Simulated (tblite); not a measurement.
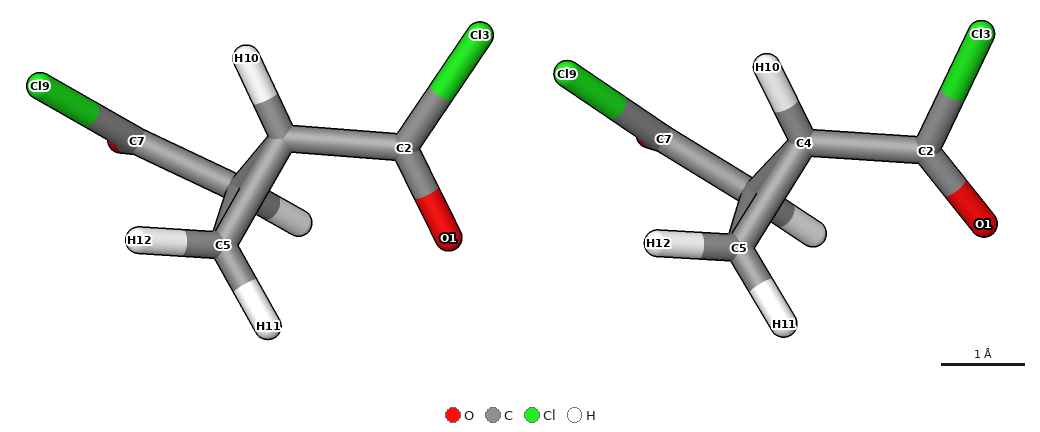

Two geometries of C5H4Cl2O2, drawn at one scale. One is the start of a relaxation, the other its converged end. The picture is a stick view, seen at a tilt.

Level of theory: GFN2-xTB geometry optimisation, gas phase (tblite 0.8.0). 

Q: Which one is relaxed?

A: The right one is the relaxed one. Over 61 geometry steps the energy falls by 0.575 eV. The largest move after the best rigid fit is that of an O atom, 0.37 Å. By element the largest moves are O 0.37 Å, Cl 0.23 Å, H 0.22 Å, C 0.16 Å. Near-neighbour distances that change, for instance: C–O 1.236 → 1.187 Å, C–H 1.124 → 1.079 Å, C–C 1.497 → 1.469 Å, C–Cl 1.761 → 1.773 Å. Bond angles that change, for instance: O–C–C 116.7° → 127.6°, Cl–C–C 121.7° → 111.6°, C–C–C 114.0° → 122.0°.

Run time: the GFN2-xTB geometry optimisation behind this (13 atoms in its input) took 0.34 s of wall time on one thread of Arm Neoverse V2, with a peak memory of 0.18 GiB. The host was shared with other jobs, which can slow a run.
